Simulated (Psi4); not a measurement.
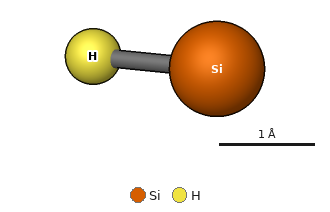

**Figure 1.** The input geometry (ball-and-stick view, seen at a tilt).

Geometry relaxation of SiH (part 1 of 2)

SiH, multiplicity 2, SMILES [SiH], computed with B3LYP/pcseg-1, UKS (Psi4 1.11).

The atoms were displaced at random from an optimised geometry.

## The input (calc.py)
```python
import psi4

psi4.set_memory(1600000000)
psi4.set_num_threads(1)
psi4.core.set_output_file('run.log', False)

with open('hsi.xyz') as f:
    atoms = ''.join(f.readlines()[2:])
mol = psi4.geometry('0 2\n' + atoms + '')

psi4.set_options({
    'basis': 'pcseg-1',
    'reference': 'uks',
    'geom_maxiter': 60,
})

result, w = psi4.optimize("b3lyp", molecule=mol, return_wfn=True)
print('E =', round(result, 9))
print(mol.to_string(dtype='xyz', units='Angstrom'))
for k, v in sorted(psi4.core.scalar_variables().items()):
    print(f'{k:45s} {v:18.10f}')
```

## File hsi.xyz
```
2
HSi
Si    -0.052870     0.007724     0.044069
H     -0.007247    -0.030859     1.607386
```

Machine: 1 thread of Intel Xeon @ 2.50GHz (Skylake/Cascade Lake), 12 GiB of memory available, shared host.

Command:
```bash
python calc.py
```

## What the program printed
```
gradient() will perform analytic gradient computation.

   => Loading Basis Set <=

    Name: PCSEG-1
    Role: ORBITAL
    Keyword: BASIS

         ---------------------------------------------------------
                                   SCF
                              UKS Reference
                        1 Threads,   1525 MiB Core
         ---------------------------------------------------------

  ==> Geometry <==

    Molecular point group: c2v
    Full point group: C_inf_v

    Geometry (in Angstrom), charge = 0, multiplicity = 2:

       Center              X                  Y                   Z               Mass
    ------------   -----------------  -----------------  -----------------  -----------------
         SI           0.000000000000    -0.000000000000    -0.054397580539    27.976926534650
         H           -0.000000000000     0.000000000000     1.510060839653     1.007825032230

  Running in c2v symmetry.

  Rotational constants: A = ************  B =      7.08032  C =      7.08032 [cm^-1]
  Rotational constants: A = ************  B = 212262.65299  C = 212262.65299 [MHz]
  Nuclear repulsion =    4.735492393894875

  Charge       = 0
  Multiplicity = 2
  Electrons    = 15
  Nalpha       = 8
  Nbeta        = 7

  ==> Algorithm <==

  SCF Algorithm Type is DF.
  DIIS enabled.
  MOM disabled.
  Fractional occupation disabled.
  Guess Type is SAD.
  Energy threshold   = 1.00e-08
  Density threshold  = 1.00e-08
  Integral threshold = 1.00e-12

  ==> Primary Basis <==

  Basis Set: PCSEG-1
    Blend: PCSEG-1
    Number of shells: 11
    Number of basis functions: 23
    Number of Cartesian functions: 24
    Spherical Harmonics?: true
    Max angular momentum: 2

  ==> DFT Potential <==

   => LibXC <=

    Version 7.1.2

   => Composite Functional: B3LYP <=

    B3LYP Hyb-GGA Exchange-Correlation Functional

    Deriv               =              1
    GGA                 =           TRUE
    Meta                =          FALSE

    Exchange Hybrid     =           TRUE
    MP2 Hybrid          =          FALSE

   => Exchange Functionals <=

    0.0800   Slater exchange
    0.7200         Becke 88

   => Exact (HF) Exchange <=

    0.2000               HF

   => Correlation Functionals <=

    0.1900   Vosko, Wilk & Nusair (VWN5_RPA)
    0.8100   Lee, Yang & Parr

   => LibXC Density Thresholds  <==

    XC_HYB_GGA_XC_B3LYP:  1.00E-15

   => Molecular Quadrature <=

    Radial Scheme          =       TREUTLER
    Pruning Scheme         =           NONE
    Nuclear Scheme         =       TREUTLER

    Blocking Scheme        =         OCTREE
    BS radius alpha        =              1
    Pruning alpha          =              1
    Radial Points          =             75
    Spherical Points       =            302
    Total Points           =          43455
    Total Blocks           =            395
    Max Points             =            255
    Max Functions          =             23
    Weights Tolerance      =       1.00E-15

   => Loading Basis Set <=

    Name: (PCSEG-1 AUX)
    Role: JKFIT
    Keyword: DF_BASIS_SCF

  ==> Integral Setup <==

  DFHelper Memory: AOs need 0.001 GiB; user supplied 1.090 GiB.
  SCF_SUBTYPE=INCORE selected. In-core MEM_DF algorithm will be used.
  Using in-core AOs.

  ==> MemDFJK: Density-Fitted J/K Matrices <==

    J tasked:                   Yes
    K tasked:                   Yes
    wK tasked:                   No
    Memory [MiB]:              1116
    Algorithm:                 Core
    Schwarz Cutoff:           1E-12
    Mask sparsity (%):       0.0000
    Fitting Condition:        1E-10

   => Auxiliary Basis Set <=

  Basis Set: (PCSEG-1 AUX)
    Blend: DEF2-UNIVERSAL-JKFIT
    Number of shells: 44
    Number of basis functions: 146
    Number of Cartesian functions: 175
    Spherical Harmonics?: true
    Max angular momentum: 4

  Cached 100.0% of DFT collocation blocks in 0.027 [GiB].

  Minimum eigenvalue in the overlap matrix is 4.7111031240E-02.
  Reciprocal condition number of the overlap matrix is 1.5291889433E-02.
    Using symmetric orthogonalization.

  ==> Pre-Iterations <==

  SCF Guess: Superposition of Atomic Densities via on-the-fly atomic UHF (no occupation information).

   -------------------------
    Irrep   Nso     Nmo
   -------------------------
     A1        12      12
     A2         1       1
     B1         5       5
     B2         5       5
   -------------------------
    Total      23      23
   -------------------------

  ==> Iterations <==

                           Total Energy        Delta E     RMS |[F,P]|

   @DF-UKS iter SAD:  -289.61971814019205   -2.89620e+02   0.00000e+00
   @DF-UKS iter   1:  -289.97974169151939   -3.60024e-01   8.70703e-03 ADIIS/DIIS
   @DF-UKS iter   2:  -289.99320761469994   -1.34659e-02   3.37759e-03 ADIIS/DIIS
   @DF-UKS iter   3:  -289.99543730555001   -2.22969e-03   2.86894e-04 ADIIS/DIIS
   @DF-UKS iter   4:  -289.99545373734702   -1.64318e-05   4.81582e-05 DIIS
   @DF-UKS iter   5:  -289.99545435042438   -6.13077e-07   9.25332e-06 DIIS
   @DF-UKS iter   6:  -289.99545436956032   -1.91359e-08   4.24522e-06 DIIS
   @DF-UKS iter   7:  -289.99545437406840   -4.50808e-09   3.99026e-07 DIIS
   @DF-UKS iter   8:  -289.99545437414059   -7.21911e-11   8.20032e-08 DIIS
   @DF-UKS iter   9:  -289.99545437414469   -4.09273e-12   2.28589e-08 DIIS
   @DF-UKS iter  10:  -289.99545437414497   -2.84217e-13   2.49373e-09 DIIS
  Energy and wave function converged.

  ==> Post-Iterations <==

   Electrons on quadrature grid:
      Nalpha   =    7.9999999752 ; deviation = -2.475e-08
      Nbeta    =    6.9999999745 ; deviation = -2.555e-08
      Ntotal   =   14.9999999497 ; deviation = -5.030e-08

   @Spin Contamination Metric:   2.737802750E-03
   @S^2 Expected:                7.500000000E-01
   @S^2 Observed:                7.527378028E-01
   @S   Expected:                5.000000000E-01
   @S   Observed:                5.000000000E-01

    Orbital Energies [Eh]
    ---------------------

    Alpha Occupied:

       1A1   -66.137758     2A1    -5.305873     1B1    -3.672057
       1B2    -3.668430     3A1    -3.662286     4A1    -0.486892
       5A1    -0.281338     2B2    -0.192302

    Alpha Virtual:

       2B1    -0.127656     6A1     0.037100     7A1     0.149454
       3B2     0.175605     3B1     0.183959     8A1     0.190862
       9A1     0.471326     4B2     0.556871     1A2     0.560455
       4B1     0.564443    10A1     0.565345    11A1     0.805005
       5B1     1.887730     5B2     1.889750    12A1     2.350804

    Beta Occupied:

       1A1   -66.134344     2A1    -5.302340     1B1    -3.670222
       3A1    -3.660308     1B2    -3.656552     4A1    -0.462648
       5A1    -0.269932

    Beta Virtual:

       2B1    -0.117953     2B2    -0.087925     6A1     0.045550
       7A1     0.155941     3B1     0.186943     8A1     0.198123
       3B2     0.205771     9A1     0.476422     4B1     0.567560
       4B2     0.596230     1A2     0.604387    10A1     0.605043
      11A1     0.815081     5B1     1.885829     5B2     1.891945
      12A1     2.351552

    Final Occupation by Irrep:
             A1    A2    B1    B2
    DOCC [     5,    0,    1,    1 ]
    SOCC [     0,    0,    0,    1 ]
    NA   [     5,    0,    1,    2 ]
    NB   [     5,    0,    1,    1 ]

  @DF-UKS Final Energy:  -289.99545437414497

   => Energetics <=

    Nuclear Repulsion Energy =              4.7354923938948748
    One-Electron Energy =                -410.7231633753433471
    Two-Electron Energy =                 133.0703909056151701
    DFT Exchange-Correlation Energy =     -17.0781742983117226
    Empirical Dispersion Energy =           0.0000000000000000
    VV10 Nonlocal Energy =                  0.0000000000000000
    Total Energy =                       -289.9954543741449697

  UHF NO Occupations:
  HONO-2 :    4 A1 1.9999371
  HONO-1 :    5 A1 1.9986932
  HONO-0 :    2 B2 1.0000000
  LUNO+0 :    6 A1 0.0013068
  LUNO+1 :    7 A1 0.0000629
  LUNO+2 :    8 A1 0.0000000
  LUNO+3 :    3 B2 0.0000000

Computation Completed

Properties will be evaluated at   0.000000,   0.000000,   0.000000 [a0]

Properties computed using the SCF density matrix

 Multipole Moments:

 ------------------------------------------------------------------------------------
     Multipole            Electronic (a.u.)      Nuclear  (a.u.)        Total (a.u.)
 ------------------------------------------------------------------------------------

 L = 1.  Multiply by 2.5417464519 to convert [e a0] to [Debye]
 Dipole X            :          0.0000000            0.0000000            0.0000000
 Dipole Y            :          0.0000000            0.0000000            0.0000000
 Dipole Z            :         -1.3552059            1.4144500            0.0592441
 Magnitude           :                                                    0.0592441

 ------------------------------------------------------------------------------------

	total time  =          3 seconds =       0.05 minutes

         ------------------------------------------------------------
                                   SCF GRAD
         ------------------------------------------------------------

  ==> Geometry <==

    Molecular point group: c2v
    Full point group: C_inf_v

    Geometry (in Angstrom), charge = 0, multiplicity = 2:

       Center              X                  Y                   Z               Mass
    ------------   -----------------  -----------------  -----------------  -----------------
         SI          -0.000000000000    -0.000000000000    -0.054397580539    27.976926534650
         H            0.000000000000     0.000000000000     1.510060839653     1.007825032230

  Nuclear repulsion =    4.735492393894875

  ==> Basis Set <==

  Basis Set: PCSEG-1
    Blend: PCSEG-1
    Number of shells: 11
    Number of basis functions: 23
    Number of Cartesian functions: 24
    Spherical Harmonics?: true
    Max angular momentum: 2

  ==> DFJKGrad: Density-Fitted SCF Gradients <==

    Gradient:                    1
    J tasked:                  Yes
    K tasked:                  Yes
    wK tasked:                  No
    Integrals threads:           1
    Memory [MiB]:             1144
    Schwarz Cutoff:          1E-12
    Fitting Condition:       1E-10

   => Auxiliary Basis Set <=

  Basis Set: (PCSEG-1 AUX)
    Blend: DEF2-UNIVERSAL-JKFIT
    Number of shells: 44
    Number of basis functions: 146
    Number of Cartesian functions: 175
    Spherical Harmonics?: true
    Max angular momentum: 4

  ==> DFT Potential <==

   => LibXC <=

    Version 7.1.2

   => Composite Functional: B3LYP <=

    B3LYP Hyb-GGA Exchange-Correlation Functional

    Deriv               =              1
    GGA                 =           TRUE
    Meta                =          FALSE

    Exchange Hybrid     =           TRUE
    MP2 Hybrid          =          FALSE

   => Exchange Functionals <=

    0.0800   Slater exchange
    0.7200         Becke 88

   => Exact (HF) Exchange <=

    0.2000               HF

   => Correlation Functionals <=

    0.1900   Vosko, Wilk & Nusair (VWN5_RPA)
    0.8100   Lee, Yang & Parr

   => LibXC Density Thresholds  <==

    XC_HYB_GGA_XC_B3LYP:  1.00E-15

   => Molecular Quadrature <=

    Radial Scheme          =       TREUTLER
    Pruning Scheme         =           NONE
    Nuclear Scheme         =       TREUTLER

    Blocking Scheme        =         OCTREE
    BS radius alpha        =              1
    Pruning alpha          =              1
    Radial Points          =             75
    Spherical Points       =            302
    Total Points           =          43455
    Total Blocks           =            395
    Max Points             =            255
    Max Functions          =             23
    Weights Tolerance      =       1.00E-15

  -Total Gradient:
     Atom            X                  Y                   Z
    ------   -----------------  -----------------  -----------------
       1        0.000000000000     0.000000000000    -0.006330989159
       2       -0.000000000000     0.000000000000     0.006331991368

	total time  =          0 seconds =       0.00 minutes

    			-----------------------------------------

    			 OPTKING 3.0: for geometry optimizations

    			        with contributions from

    			-----------------------------------------

	                            ===> Fragment 1 <==

	 Z (Atomic Numbers)          Masses                          Geom
	      14.000000            27.976927         -0.00000000 -0.00000000 -0.10279653
	       1.000000             1.007825          0.00000000  0.00000000  2.85360142

	 - Coordinate -           - BOHR/RAD -       - ANG/DEG -
	 R(1,2)           =         2.956398           1.564458

	        --- Internal Coordinate Step in ANG or DEG, aJ/ANG or AJ/DEG ---
	-------------------------------------------------------------------------------
	           Coordinate      Previous         Force          Change          New
	           ----------      --------        ------          ------        ------
	               R(1,2)       1.56446       -0.05216       -0.02335       1.54110
	-------------------------------------------------------------------------------

	                                 ==> Convergence Check <==

	Measures of convergence in internal coordinates in au.

	Criteria marked as inactive (o), active & met (*), and active & unmet ( ).

	----------------------------------------------------------------------------------------------~
	   Step    Total Energy     Delta E     Max Force     RMS Force      Max Disp      RMS Disp   ~
	----------------------------------------------------------------------------------------------~
	  Convergence Criteria     1.00e-06 *    3.00e-04 *             o    1.20e-03 *             o~
	----------------------------------------------------------------------------------------------~
	     1    -289.99545437   -2.90e+02      6.33e-03      6.33e-03 o    4.41e-02      4.41e-02 o  ~
	----------------------------------------------------------------------------------------------

Next Geometry in Ang
	Fragment 1 (Ang)

	   Si  -0.0000000000  -0.0000000000  -0.0427208092
	    H   0.0000000000   0.0000000000   1.4983840683

    Structure for next step:
    Molecular point group: c2v
    Full point group: C_inf_v

    Geometry (in Angstrom), charge = 0, multiplicity = 2:
```

Run time: the Psi4 run behind this (2 atoms in its input) needed 9.3 s on one thread of Intel Xeon Platinum 8259CL (Skylake/Cascade Lake). The machine was shared with other jobs.
